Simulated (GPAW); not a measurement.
# Quasiparticle gap of Cd4Se3S (ordered alloy, started on the zincblende lattice) (P-43m) in GPAW

Wanted: ground state, empty states, screening and self-energy for Cd4Se3S (ordered alloy, started on the zincblende lattice) (P-43m).

Calculated with GPAW 26.7.0; PBE and many-body steps on it, plane waves.

The structure was built from a prototype and need not be the compound's stable phase.

## Step 1: The structure

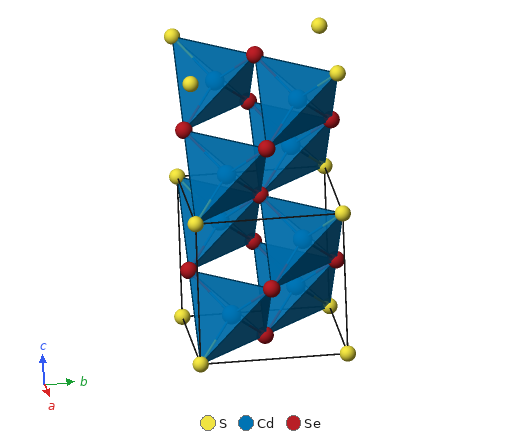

Start, viewed slightly off an axis; sulfur yellow, cadmium blue, selenium red. 1×1×2 cells are drawn. Bonds to atoms that aren't drawn are left out. Some periodic images of atoms are drawn too.

The start is a generated structure, not a measured one. The structure type comes from a generator and need not be one that this composition takes.

## Step 2: Relaxation

This step: GPAW 26.7.0; DFT, PBE, plane waves, PAW.

Gaps follow bond lengths, so the structure is brought to rest first.

Input file run.py:

```python
import json
import numpy as np
from gpaw.mpi import world
from ase import Atoms
from ase.constraints import FixSymmetry
from ase.filters import FrechetCellFilter
from ase.optimize import BFGS
from gpaw import GPAW, PW, FermiDirac

atoms = Atoms(['S', 'Cd', 'Se', 'Cd', 'Se', 'Cd', 'Se', 'Cd'],
    cell=[[5.8299098132, 0.0000000000, 0.0000000000],
      [0.0000000000, 5.8299098132, 0.0000000000],
      [0.0000000000, 0.0000000000, 5.8299098132]],
    scaled_positions=[[0.0000000000, 0.0000000000, 0.0000000000],
      [0.7500000000, 0.7500000000, 0.7500000000],
      [0.5000000000, 0.5000000000, 0.0000000000],
      [0.2500000000, 0.2500000000, 0.7500000000],
      [0.5000000000, 0.0000000000, 0.5000000000],
      [0.2500000000, 0.7500000000, 0.2500000000],
      [0.0000000000, 0.5000000000, 0.5000000000],
      [0.7500000000, 0.2500000000, 0.2500000000]],
    pbc=(True, True, True))
atoms.set_constraint(FixSymmetry(atoms))
atoms.calc = GPAW(mode=PW(550),
    xc='PBE',
    kpts={'size': (4, 4, 4), 'gamma': True},
    occupations=FermiDirac(0.02),
    convergence={'density': 1e-5},
    txt='relax.txt')
steps = []
opt = BFGS(FrechetCellFilter(atoms, mask=[1, 1, 1, 1, 1, 1]), logfile='bfgs.log')
opt.attach(lambda: steps.append([atoms.get_potential_energy(), atoms.cell[:], atoms.positions.copy(), atoms.get_forces()]))
converged = opt.run(fmax=0.03, steps=50)
res = {'converged': bool(converged), 'steps': steps, 'cell': atoms.cell[:], 'frac': atoms.get_scaled_positions()}

if world.rank == 0:
    with open('result.json', 'w') as f:
        json.dump(res, f, default=lambda x: x.tolist())
```

Run with:

```sh
> mpirun -n 4 gpaw python run.py
```

Numbers of over 12 decimals in the logs are rounded to 6 here.

Log:

```text
Step     Time          Energy          fmax
BFGS:    0       -22.479428        1.512823
BFGS:    1       -22.598306        1.407060
BFGS:    2       -23.233104        0.558540
[...]
BFGS:    6       -23.379643        0.153445
BFGS:    7       -23.385302        0.026881
```

Elapsed: 2 min, on 4 MPI ranks of Arm Neoverse V2, shared host; peak memory 1.2 GiB; 8.1 min of CPU time.

Relaxation path:

```csv
step,energy less that of the first step (eV),largest force (eV/Å)
1,0.0000,0.6633
2,-0.1189,0.5625
3,-0.7537,0.2493
4,-0.8212,0.4348
5,-0.8462,0.4364
6,-0.8808,0.3174
7,-0.9002,0.1460
8,-0.9059,0.0255
```

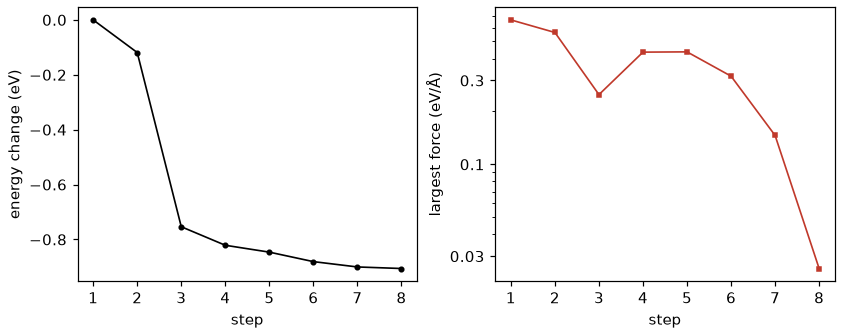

Energy and largest force along the relaxation.

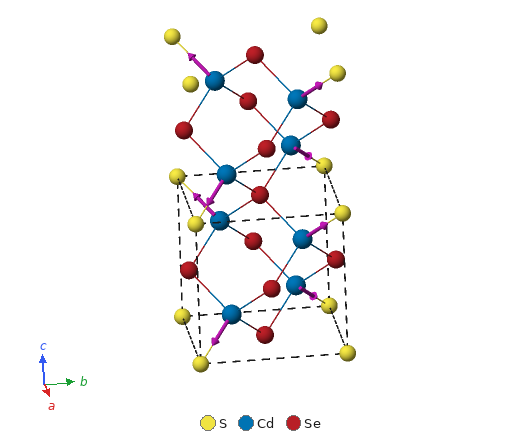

Displacements in the relaxation, exaggerated; the longest in the cell stands for 0.07 Å. Bonds to atoms that aren't drawn are left out. 1×1×2 cells are drawn. Some periodic images of atoms are drawn too.

The atoms that moved most (Å):

| atom | dx | dy | dz | length |
| --- | --- | --- | --- | --- |
| Cd2 | 0.039 | 0.039 | 0.039 | 0.067 |
| Cd4 | -0.039 | -0.039 | 0.039 | 0.067 |
| Cd8 | 0.039 | -0.039 | -0.039 | 0.067 |
| Cd6 | -0.039 | 0.039 | -0.039 | 0.067 |

## Step 3: Ground state

The ground-state density comes first.

Input file run.py:

```python
import json
import numpy as np
from gpaw.mpi import world
from ase import Atoms
from gpaw import GPAW, PW, FermiDirac

atoms = Atoms(['S', 'Cd', 'Se', 'Cd', 'Se', 'Cd', 'Se', 'Cd'],
    cell=[[6.1227147948, 0.0000000000, 0.0000000000],
      [0.0000000000, 6.1227147948, 0.0000000000],
      [0.0000000000, 0.0000000000, 6.1227147948]],
    scaled_positions=[[0.0000000000, 0.0000000000, 0.0000000000],
      [0.7563584174, 0.7563584174, 0.7563584174],
      [0.5000000000, 0.5000000000, 0.0000000000],
      [0.2436415826, 0.2436415826, 0.7563584174],
      [0.5000000000, 0.0000000000, 0.5000000000],
      [0.2436415826, 0.7563584174, 0.2436415826],
      [0.0000000000, 0.5000000000, 0.5000000000],
      [0.7563584174, 0.2436415826, 0.2436415826]],
    pbc=(True, True, True))
calc = GPAW(mode=PW(450),
    xc='PBE',
    kpts={'size': (4, 4, 4), 'gamma': True},
    occupations=FermiDirac(0.001),
    nbands=-10,
    convergence={'density': 1e-6, 'bands': -3},
    maxiter=100,
    txt='gs.txt')
atoms.calc = calc
res = {'energy': atoms.get_potential_energy()}
kpts = calc.get_ibz_k_points()
res['kpts'] = kpts
res['eigenvalues'] = [calc.get_eigenvalues(kpt=k) for k in range(len(kpts))]
res['n_electrons'] = calc.get_number_of_electrons()
calc.write('gs.gpw')

if world.rank == 0:
    with open('result.json', 'w') as f:
        json.dump(res, f, default=lambda x: x.tolist())
```

Run with:

```sh
> mpirun -n 4 gpaw python run.py
```

Log:

```text
__  _  _
 | _ |_)|_||  |
 |__||  | ||/\| - 26.7.0

Input parameters:
  mode=PW(ecut=450.000000),
  convergence={'density': 1e-06, 'bands': -3},
  kpts=MonkhorstPack(size=(4, 4, 4), gamma=True),
  maxiter=100,
  nbands=-10,
  occupations=Occupations(name='fermi-dirac', width=0.001, fixmagmom=False),
  xc=XC(name='PBE')
  [... matrices ...]
Diagonalizing LCAO Hamiltonian
Converting LCAO to pw mode
     .--------------.
    /|              |
   / |              |
  /  |         Cd   |
 *   |              |
 |   |Cd            |
 | Se|              |
 |   |  Cd          |
 |   .---Se---------.
 |  /        Cd    /
 | /       Se     /
 |/              /
 S--------------*

Atoms  # Å, Bohr magnetons
|   | symbol |        x |        y |        z |    initial magnetic moments |
| 0 |      S | 0.000000 | 0.000000 | 0.000000 | ( 0.0000,  0.0000,  0.0000) |
| 1 |     Cd | 4.630967 | 4.630967 | 4.630967 | ( 0.0000,  0.0000,  0.0000) |
| 2 |     Se | 3.061357 | 3.061357 | 0.000000 | ( 0.0000,  0.0000,  0.0000) |
| 3 |     Cd | 1.491748 | 1.491748 | 4.630967 | ( 0.0000,  0.0000,  0.0000) |
| 4 |     Se | 3.061357 | 0.000000 | 3.061357 | ( 0.0000,  0.0000,  0.0000) |
| 5 |     Cd | 1.491748 | 4.630967 | 1.491748 | ( 0.0000,  0.0000,  0.0000) |
| 6 |     Se | 0.000000 | 3.061357 | 3.061357 | ( 0.0000,  0.0000,  0.0000) |
| 7 |     Cd | 4.630967 | 1.491748 | 1.491748 | ( 0.0000,  0.0000,  0.0000) |

Unit cell  # Å
| periodic |        x |        y |        z |  lengths |    angles |
|      yes | 6.122715 | 0.000000 | 0.000000 | 6.122715 | 90.000000 |
|      yes | 0.000000 | 6.122715 | 0.000000 | 6.122715 | 90.000000 |
|      yes | 0.000000 | 0.000000 | 6.122715 | 6.122715 | 90.000000 |

Number of symmetries: 24
Symmetry operations  # r_c * U_cc + t_c -> r_c
|    | kind |            matrix            |
|  0 |  E   |  1, 0, 0,  0, 1, 0,  0, 0, 1 |
|  1 |  σ   |  1, 0, 0,  0, 0, 1,  0, 1, 0 |
|  2 |  σ   |  1, 0, 0,  0, 0,-1,  0,-1, 0 |
|  3 |  C2  |  1, 0, 0,  0,-1, 0,  0, 0,-1 |
|  4 |  σ   |  0, 1, 0,  1, 0, 0,  0, 0, 1 |
|  5 |  C3  |  0, 1, 0,  0, 0, 1,  1, 0, 0 |
|  6 |  C3  |  0, 1, 0,  0, 0,-1, -1, 0, 0 |
|  7 |  S4  |  0, 1, 0, -1, 0, 0,  0, 0,-1 |
|  8 |  C3  |  0, 0, 1,  1, 0, 0,  0, 1, 0 |
|  9 |  σ   |  0, 0, 1,  0, 1, 0,  1, 0, 0 |
| 10 |  S4  |  0, 0, 1,  0,-1, 0, -1, 0, 0 |
| 11 |  C3  |  0, 0, 1, -1, 0, 0,  0,-1, 0 |
| 12 |  C3  |  0, 0,-1,  1, 0, 0,  0,-1, 0 |
| 13 |  σ   |  0, 0,-1,  0, 1, 0, -1, 0, 0 |
| 14 |  S4  |  0, 0,-1,  0,-1, 0,  1, 0, 0 |
| 15 |  C3  |  0, 0,-1, -1, 0, 0,  0, 1, 0 |
| 16 |  S4  |  0,-1, 0,  1, 0, 0,  0, 0,-1 |
| 17 |  C3  |  0,-1, 0,  0, 0, 1, -1, 0, 0 |
| 18 |  C3  |  0,-1, 0,  0, 0,-1,  1, 0, 0 |
| 19 |  σ   |  0,-1, 0, -1, 0, 0,  0, 0, 1 |
| 20 |  C2  | -1, 0, 0,  0, 1, 0,  0, 0,-1 |
| 21 |  S4  | -1, 0, 0,  0, 0, 1,  0,-1, 0 |
| 22 |  S4  | -1, 0, 0,  0, 0,-1,  0, 1, 0 |
| 23 |  C2  | -1, 0, 0,  0,-1, 0,  0, 0, 1 |

BZ-sampling:
  Number of BZ points: 64
  Number of IBZ points: 10

  Monkhorst-Pack size: [4, 4, 4]
  Monkhorst-Pack shift: [0.125, 0.125, 0.125]

K-points  # in reciprocal-cell coordinates
|   |                                coordinates |     weight |
| 0 | (  0.00000000,   0.00000000,   0.00000000) | 0.01562500 |
| 1 | (  0.25000000,   0.00000000,   0.00000000) | 0.09375000 |
| 2 | (  0.25000000,   0.25000000,   0.00000000) | 0.18750000 |
| 3 | (  0.25000000,   0.25000000,   0.25000000) | 0.12500000 |
| 4 | (  0.50000000,   0.00000000,   0.00000000) | 0.04687500 |
| 5 | (  0.50000000,   0.25000000,   0.00000000) | 0.18750000 |
| 6 | (  0.50000000,   0.25000000,   0.25000000) | 0.18750000 |
| 7 | (  0.50000000,   0.50000000,   0.00000000) | 0.04687500 |
| 8 | (  0.50000000,   0.50000000,   0.25000000) | 0.09375000 |
| 9 | (  0.50000000,   0.50000000,   0.50000000) | 0.01562500 |

Plane wave coefficients: 4995
Cutoff: 450.000000 eV

Spin-components: 1 (collinear spins)
Bands:           46
Projectors:      44
Spin-degeneracy: 2
Datatype:        complex128

  Storage: CPU
  Wave functions: 36_395_200 bytes (9_098_800 per core)
  Projectors: 26_109_600 bytes (6_527_400 per core)
  [... matrices ...]
Parallelization:
  kpt:    2
  domain: 2
  band:   1

Density:
  Valence electrons: 72.0
  Components: 1
  Grid points: [30 30 30]
  Charge: 0.0  # |e|

Potential:
  Grid points: [30 30 30]

species:
  S:
    name:    Sulfur
    Z:       16.0
    valence: 6
    core:    10
    charge:  0.0  # [|e|]
    compensation charges:
      type: gauss
      rc: 0.24  # [Å]
      lmax: 2
    cutoffs:
      filter: 1.77  # [Å]
      core: 1.66  # [Å]
    projectors
    | kind |    occ | energy [eV] | rcut [Å] |
    |   3s |  2.000 |     -17.254 |    0.974 |
    |   3p |  4.000 |      -7.008 |    0.979 |
    |    s |        |       9.957 |    0.974 |
    |    p |        |      20.203 |    0.979 |
    |    d |        |       0.000 |    0.900 |

    Using partial waves for S as LCAO basis

  Cd:
    name:    Cadmium
    Z:       48.0
    valence: 12
    core:    36
    charge:  0.0  # [|e|]
    compensation charges:
      type: gauss
      rc: 0.38  # [Å]
      lmax: 2
    cutoffs:
      filter: 2.12  # [Å]
      core: 2.62  # [Å]
    projectors
    | kind |    occ | energy [eV] | rcut [Å] |
    |   5s |  2.000 |      -5.655 |    1.191 |
    |   5p |  0.000 |      -1.186 |    1.228 |
    |   4d | 10.000 |     -11.739 |    1.164 |
    |    s |        |      21.556 |    1.191 |
    |    p |        |      26.026 |    1.228 |
    |    d |        |      15.473 |    1.164 |

    Using partial waves for Cd as LCAO basis

  Se:
    name:    Selenium
    Z:       34.0
    valence: 6
    core:    28
    charge:  0.0  # [|e|]
    compensation charges:
      type: gauss
      rc: 0.27  # [Å]
      lmax: 2
    cutoffs:
      filter: 1.77  # [Å]
      core: 2.67  # [Å]
    projectors
    | kind |    occ | energy [eV] | rcut [Å] |
    |   4s |  2.000 |     -17.277 |    0.847 |
    |   4p |  4.000 |      -6.512 |    1.005 |
    |    s |        |       9.935 |    0.847 |
    |    p |        |      20.699 |    1.005 |
    |    d |        |       0.000 |    0.847 |

    Using partial waves for Se as LCAO basis

Reference energy: -817860.689635  # eV

eigensolver:
  PPCG
  Converge bands: -3
  niter=2

density mixing:
  MSR1-Mixer
  Pratt-step length: 0.05
  Maximum mixing coefficient: 0.75
  Old densities: 10
  SVD Regularization: 0.005
  Good broyden scale: 1.0
  Trust region scale: 1.0
  Backstep threshold: 4.0
  History deletion threshold: 6.0
  Fourier metric: weight=20.0, sigma=0.015

occupation numbers:
  Fermi-Dirac:
    width: 0.0010  # eV

poisson solver:
  ecut: 3600.000000  # eV

xc functional:
  name: PBE with 2 nearest neighbor stencil

Initialization done in: 1.195 s

convergence criteria:
- Maximum integral of absolute [dens]ity change: 1e-06 electrons / valence electron
- Maximum [total energy] change in last 3 cyles: 0.0005 eV / valence electron
- Maximum integral of absolute [eigenst]ate change: 4e-08 eV^2 / valence electron
maximum number of iterations: 100

SCF iterations
|iter     |     time |      energy | eigst |  dens |
|iter:   1|  |  -24.839569 | +0.28 |       |
|iter:   2|  |  -24.492888 | -0.76 | -1.14 |
|iter:   3|  |  -23.287166 | -0.97 | -1.20 |
|iter:   4|  |  -23.246370 | -1.67 | -1.64 |
|iter:   5|  |  -23.243071 | -1.97 | -2.14 |
|iter:   6|  |  -23.242144c| -2.27 | -2.61 |
|iter:   7|  |  -23.242211c| -2.56 | -3.08 |
|iter:   8|  |  -23.242221c| -2.90 | -3.69 |
|iter:   9|  |  -23.242221c| -3.01 | -4.52 |
|iter:  10|  |  -23.242221c| -3.15 | -5.14 |
|iter:  11|  |  -23.242221c| -3.28 | -5.56 |
|iter:  12|  |  -23.242221c| -3.35 | -6.23c|
|iter:  13|  |  -23.242221c| -3.55 | -6.83c|
|iter:  14|  |  -23.242221c| -3.68 | -7.40c|
|iter:  15|  |  -23.242221c| -3.81 | -7.70c|
|iter:  16|  |  -23.242221c| -3.96 | -8.05c|
|iter:  17|  |  -23.242221c| -4.11 | -8.21c|
|iter:  18|  |  -23.242221c| -4.22 | -8.36c|
|iter:  19|  |  -23.242221c| -4.36 | -8.73c|
|iter:  20|  |  -23.242221c| -4.48 | -8.65c|
|iter:  21|  |  -23.242221c| -4.61 | -9.09c|
|iter:  22|  |  -23.242221c| -4.74 | -9.15c|
|iter:  23|  |  -23.242221c| -4.87 | -9.33c|
|iter:  24|  |  -23.242221c| -4.98 | -9.41c|
|iter:  25|  |  -23.242221c| -5.11 | -9.44c|
|iter:  26|  |  -23.242221c| -5.24 |-10.05c|
|iter:  27|  |  -23.242221c| -5.37 | -9.61c|
|iter:  28|  |  -23.242221c| -5.49 |-10.33c|
|iter:  29|  |  -23.242221c| -5.64 | -9.89c|
|iter:  30|  |  -23.242221c| -5.76 |-10.08c|
|iter:  31|  |  -23.242221c| -5.69 |-10.06c|
|iter:  32|  |  -23.242221c| -6.08 |-10.63c|
|iter:  33|  |  -23.242221c| -6.34 |-10.33c|
|iter:  34|  |  -23.242221c| -6.38 |-10.56c|
|iter:  35|  |  -23.242221c| -6.62 |-10.43c|
|iter:  36|  |  -23.242221c| -6.73 |-10.69c|
|iter:  37|  |  -23.242221c| -7.03 |-10.87c|
|iter:  38|  |  -23.242221c| -7.26 |-11.07c|
|iter:  39|  |  -23.242221c| -7.50c|-11.11c|

Converged in 39 steps
SCF loop duration: 31.904 s (0.818 s/step)
Energy contributions relative to reference atoms: (reference = -817860.689635)
  [... matrices ...]
Energy contributions:
  Kinetic:          66.796537
  Coulomb:         -61.474467
  Zero:              0.321947
  External:          0.000000
  Xc:              -28.886238
  Entropy:          -0.000000
  Spinorbit:         0.000000
  ----------------------------
  Free energy:     -23.242221
  Extrapolated:    -23.242221

dipole moment: (-42.158368, -42.158368, -42.158368)  # |e|*Ang

Fermi level: 3.143
Eigenvalues  # (at kpt = [0.000, 0.000, 0.000])
| band index |      eig [eV] | occ [0-2] |
|          0 |        -9.156 |     2.000 |
|        ... |               |           |
|         28 |         1.306 |     2.000 |
|         29 |         1.306 |     2.000 |
|         30 |         1.483 |     2.000 |
|         31 |         1.483 |     2.000 |
|         32 |         1.483 |     2.000 |
|         33 |         3.121 |     2.000 |
|         34 |         3.121 |     2.000 |
|         35 |         3.121 |     2.000 |
|         36 |         3.717 |     0.000 |
[...]
|         40 |         6.942 |     0.000 |
|         41 |         6.942 |     0.000 |
|         42 |         6.942 |     0.000 |
|         43 |         9.167 |     0.000 |
|        ... |               |           |
|         45 |         9.167 |     0.000 |

Gap: 0.596 eV
Transition (v -> c):
  (s=0, k=0, n=35, [0.00, 0.00, 0.00]) -> (s=0, k=0, n=36, [0.00, 0.00, 0.00])
No difference between direct/indirect transitions
# Writing to gs.gpw (mode='')
  [... matrices ...]
```

Run time: 35 s. Hardware: 4 MPI ranks; peak memory 0.78 GiB.

This step gave:

* total energy: -23.24 eV
* gap: 0.5959 eV
* k of the valence top: 0, 0, 0
* k of the conduction bottom: 0, 0, 0
* least direct gap: 0.5959 eV

The gap is direct, at Γ.

(Continued in part 2 of 2.)

[Paths, hosts, dates, memory and timing lines, banners, echoed tables and standing remarks are left out of the program output.]

[Logs are printed without paths, hosts, clocks, repeated set-up lines and the standing remarks that a program may print on its own settings, such as how far it seeks lower states.]

[Runs of the session that timed out or met a known fault of the program may be left out.]

[Hosts, paths, dates, database ids (printed as entryN), source tags and the programs' standing remarks are cut or masked in the printed files.]
